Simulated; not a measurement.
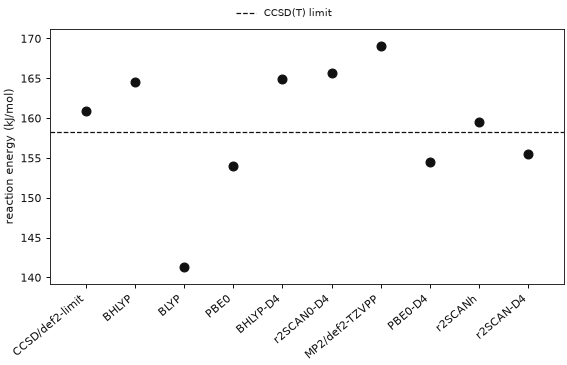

Electronic reaction energy of SiSbH₅ ([SiH3][SbH2]) + SiPH₅O₂ (O[SiH2]OP) → SbPH₄O (P[O][SbH2]) + Si₂H₆O (O[SiH2][SiH3]) (SMILES in brackets) at several levels (functionals in def2-TZVPP unless a basis is named), isolated molecules at PBE0-D4 triple-zeta geometries, minima by their frequencies, no zero-point or thermal terms. The line is frozen-core CCSD(T) at the basis limit (MP2 extrapolated from triple and quadruple zeta, plus CCSD(T) less MP2 in a smaller set). No dispersion term is added to BHLYP, BLYP, PBE0 and r2SCANh. The distance of MP2/def2-TZVPP to the limit includes basis error. Core potentials past Kr.

### What range do the values span, the line included?

From 141.3 kJ/mol (BLYP) to 169.0 kJ/mol (MP2/def2-TZVPP).

### What do zero-point energy and temperature add?

Zero-point change −3.9 kJ/mol; at 298.15 K and 1 bar the CCSD(T) limit plus thermal terms gives an enthalpy of reaction of 155.2 and a free energy of 152.3 kJ/mol (harmonic PBE0-D4 modes, ideal gas).

Known limits of this run: outer-core shells are correlated without core-valence functions, which makes the correlated values less sure; spin-orbit coupling is left out, and with Sb it can shift these values; one conformer of each flexible molecule.
